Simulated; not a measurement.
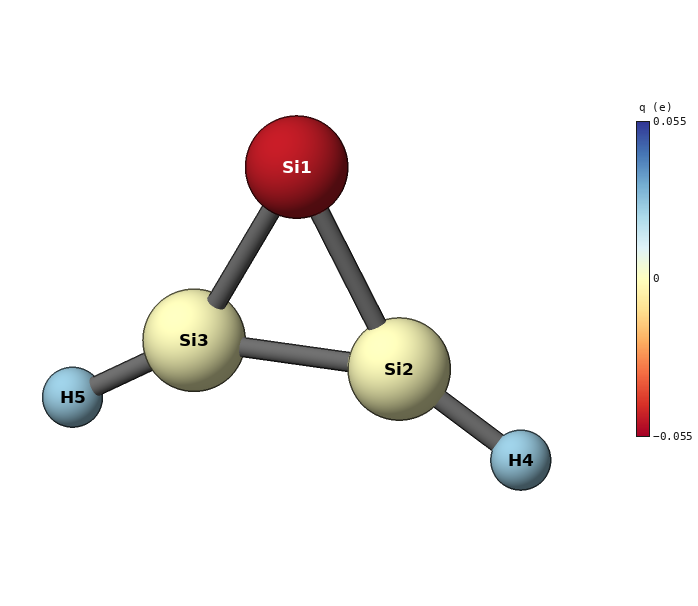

Atoms are coloured by their Mulliken charges. The geometry was computed by an optimisation with PBE0-D4/def2-TZVP. No frequency run is at hand to confirm it as a minimum. Properties computed with RKS PBE0-D4/def2-TZVP.

List the Mulliken charges.

| atom | value (e) |
| --- | --- |
| Si1 | −0.05 |
| Si2 | 0.00 |
| Si3 | 0.00 |
| H4 | 0.02 |
| H5 | 0.02 |

Mulliken values depend strongly on the basis set and can even reverse the polarity of a bond.

Cost: the PBE0-D4/def2-TZVP relaxation behind this (5 atoms in its input) took 16 s of wall time on 2 threads of Arm Neoverse V1. The host was shared, so the time is rough. The program was a development build.
